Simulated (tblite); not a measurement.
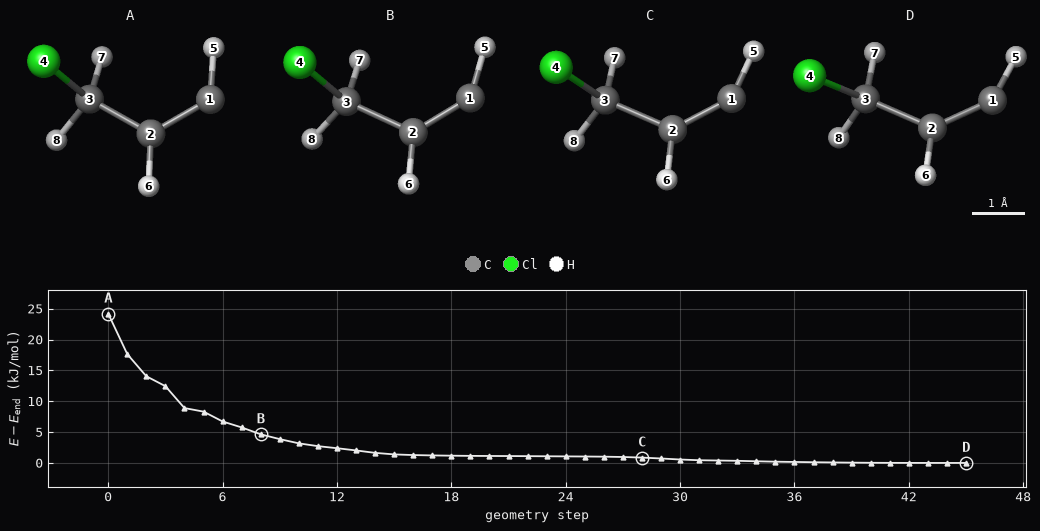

Frames of a relaxation of C3H4Cl (multiplicity 2), marked on the history of the run. A ball-and-stick model, seen at a tilt.

Theory: tblite 0.8.0, GFN2-xTB geometry optimisation, gas phase. 

What happens along the run?

H5 moves most after the best rigid fit: 0.49 Å. By element the largest moves are H 0.49 Å, Cl 0.39 Å, C 0.12 Å. Among the contacts that change: C1–C2 1.331 → 1.290 Å, C2–C3 1.479 → 1.516 Å, C1–H5 1.081 → 1.064 Å, C3–H7 1.105 → 1.089 Å. Among the angles between lasting bonds that change: C2–C1–H5 121.6° → 140.0°, C3–C2–H6 122.0° → 113.3°, C1–C2–C3 117.6° → 125.4°. Groups turn about C2–C3 by about 20°. The energy falls by 24.2 kJ/mol in 45 geometry steps. From step 0 to 8: H5 moves most (0.22 Å), energy −19.6 kJ/mol. From step 8 to 28: H5 moves most (0.19 Å), energy −3.77 kJ/mol. From step 28 to 45: Cl4 moves most (0.21 Å), energy −0.87 kJ/mol.

| step | E − E(0), kJ/mol |
| --- | --- |
| 0 | 0.00 |
| 1 | -6.56 |
| 2 | -10.15 |
| 3 | -11.75 |
| 4 | -15.30 |
| 5 | -15.88 |
| 6 | -17.47 |
| 7 | -18.44 |
| 8 | -19.56 |
| 9 | -20.34 |
| 10 | -21.02 |
| 12 | -21.81 |
| 14 | -22.56 |
| 16 | -22.92 |
| 17 | -22.98 |
| 19 | -23.05 |
| 21 | -23.08 |
| 23 | -23.11 |
| 25 | -23.15 |
| 27 | -23.23 |
| 28 | -23.33 |
| 30 | -23.64 |
| 32 | -23.80 |
| 34 | -23.92 |
| 36 | -24.03 |
| 38 | -24.11 |
| 39 | -24.15 |
| 41 | -24.18 |
| 43 | -24.19 |
| 45 | -24.19 |

The GFN2-xTB geometry optimisation behind this (8 atoms in its input) took 0.1 s (wall time) on one thread of Arm Neoverse V2, with a peak memory of 0.18 GiB. The host was shared with other jobs.
